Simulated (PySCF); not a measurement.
**NMR shielding calculation of C3H13NSi2**

System: C3H13NSi2, SMILES CCCN([SiH3])[SiH3].
Method: GIAO BHandHLYP/pcSseg-1 NMR shielding, non-relativistic, gas phase (PySCF 2.14.0).

The geometry comes from this level: GFN2-xTB. It belongs to a series of runs on one base structure; here: BHandHLYP/pcSseg-1; level_shift 0.1. Figures and captions count atoms from 1; the log counts them from 0 in places.

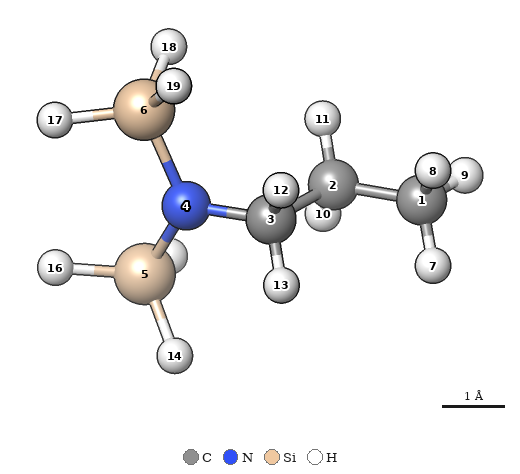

The structure as given in the input (ball-and-stick view, seen at a tilt; atoms are numbered from 1 in the order of the input). Bond lengths as drawn: C–C 1.52 to 1.53 Å, C–H 1.09 Å, C–N 1.45 Å, H–Si 1.46 to 1.47 Å and N–Si 1.74 Å.

## Results in brief

| quantity | value |
| --- | --- |
| outcome | converged |
| total energy | −755.741720 hartree |
| HOMO | −8.04 eV |
| LUMO | 1.29 eV |
| dipole moment | 0.78 D |
| isotropic shielding, C | 129.1 to 173.2 ppm |
| isotropic shielding, N | 253.2 ppm |
| isotropic shielding, Si | 402.9 ppm |
| isotropic shielding, H | 27.3 to 31.1 ppm |
| hardware | 1 CPU thread, shared host |
| wall time | 31 s |
| peak memory | 0.78 GiB |

## Notes

Settings noted for this run: BHandHLYP/pcSseg-1; level_shift 0.1.

## Input
```
{"job": {"kind": "nmr", "xc": "BHandHLYP", "basis": "pcSseg-1", "pop": true, "scf": {"level_shift": 0.1}}, "charge": 0, "multiplicity": 1}
C     -2.699258    -0.244988     0.184260
C     -1.213687    -0.568372     0.094406
C     -0.360738     0.697522     0.021955
N      1.060077     0.424661    -0.065158
Si     1.698557     0.031606    -1.630676
Si     1.893401     0.070903     1.415946
H     -3.016332     0.326549    -0.685346
H     -2.908809     0.343827     1.074874
H     -3.288750    -1.157774     0.229852
H     -1.017212    -1.173686    -0.793482
H     -0.906147    -1.147543     0.967585
H     -0.550485     1.306820     0.911314
H     -0.664714     1.280461    -0.853175
H      1.026144     0.920279    -2.580986
H      1.450053    -1.365083    -2.017827
H      3.134370     0.278855    -1.569524
H      3.309190     0.314328     1.165804
H      1.698403    -1.314842     1.867569
H      1.346132     0.985728     2.419951
```

The first line tells a small driver script what to run in PySCF; the rest is the geometry in Å.

Launched with:
```bash
OMP_NUM_THREADS=1 python <driver script> task.json out
```

## What the program printed
```
final grid: 138304 points
cycle   1  E = -755.6981916398  dE =  4.008e-01  |g| = 4.011e-01  |ddm| = 3.658e+00
cycle   2  E = -755.7239516063  dE = -2.576e-02  |g| = 2.929e-01  |ddm| = 5.265e-01
cycle   3  E = -755.7412100022  dE = -1.726e-02  |g| = 4.284e-02  |ddm| = 2.129e-01
cycle   4  E = -755.7416559887  dE = -4.460e-04  |g| = 1.597e-02  |ddm| = 5.918e-02
cycle   5  E = -755.7417168649  dE = -6.088e-05  |g| = 2.830e-03  |ddm| = 1.788e-02
cycle   6  E = -755.7417194673  dE = -2.602e-06  |g| = 7.550e-04  |ddm| = 5.674e-03
cycle   7  E = -755.7417197036  dE = -2.363e-07  |g| = 1.730e-04  |ddm| = 1.759e-03
cycle   8  E = -755.7417197260  dE = -2.242e-08  |g| = 5.857e-05  |ddm| = 6.493e-04
cycle   9  E = -755.7417197288  dE = -2.712e-09  |g| = 2.280e-05  |ddm| = 2.225e-04
cycle  10  E = -755.7417197291  dE = -3.452e-10  |g| = 5.661e-06  |ddm| = 7.556e-05
level shift removed, Fock matrix diagonalised once more
converged SCF energy = -755.7417197291

GIAO shielding tensors (ppm)
atom      isotropic    diamagn.    paramagn.     s11        s22        s33       span
  0 C      173.226     245.118     -71.892    165.042    167.203    187.434     22.391
  1 C      157.676     249.678     -92.002    144.431    159.704    168.893     24.461
  2 C      129.130     244.808    -115.677    104.439    120.844    162.107     57.668
  3 N      253.221     330.718     -77.497    231.979    252.036    275.649     43.670
  4 Si     402.881     879.602    -476.721    350.251    378.166    480.224    129.973
  5 Si     402.894     879.596    -476.702    350.453    378.113    480.115    129.662
  6 H       31.079      29.623       1.456     26.549     29.386     37.302     10.753
  7 H       31.069      29.599       1.470     26.546     29.354     37.307     10.762
  8 H       30.641      28.086       2.555     26.055     27.809     38.059     12.004
  9 H       30.382      33.611      -3.229     25.332     31.282     34.533      9.201
 10 H       30.387      33.612      -3.225     25.341     31.285     34.535      9.193
 11 H       29.025      33.351      -4.326     24.092     29.886     33.096      9.004
 12 H       29.032      33.361      -4.329     24.105     29.901     33.091      8.986
 13 H       27.561      30.595      -3.034     24.380     25.745     32.558      8.178
 14 H       27.345      30.521      -3.175     23.585     25.625     32.826      9.241
 15 H       27.409      30.290      -2.881     23.655     25.942     32.629      8.974
 16 H       27.410      30.280      -2.871     23.656     25.945     32.628      8.973
 17 H       27.346      30.510      -3.164     23.585     25.626     32.827      9.241
 18 H       27.564      30.590      -3.026     24.384     25.746     32.562      8.178
```

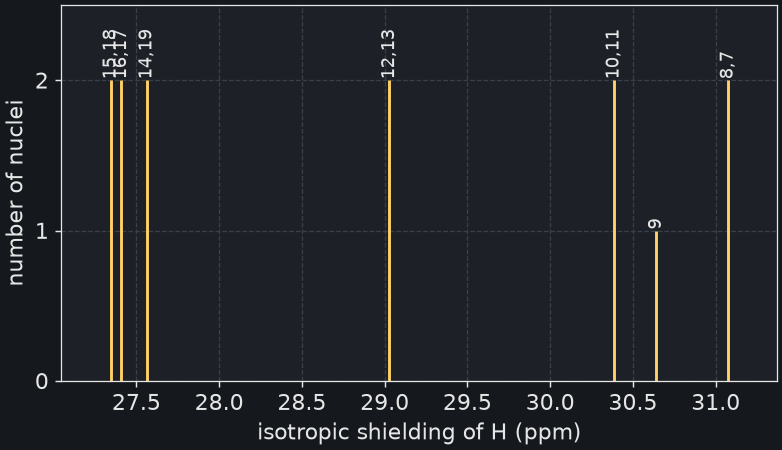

Isotropic shieldings of the hydrogen nuclei in this fixed geometry, labelled by atom number; shielding grows to the right, so chemical shift grows to the left. The least shielded is H15 (27.3 ppm), the most shielded H7 (31.1 ppm).

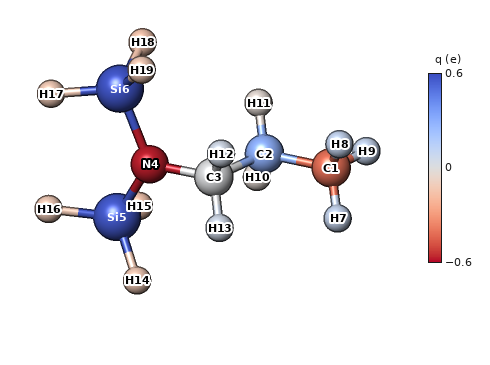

ESP-fitted charges, as the colour of each atom (ball-and-stick view, seen at a tilt; atoms are numbered from 1 in the order of the input). By element: C −0.41 to +0.29, N −0.57, Si +0.56 to +0.57 and H −0.14 to +0.09 e.

Hardware used: one thread of Intel Xeon Platinum 8488C. The machine was shared with other jobs.
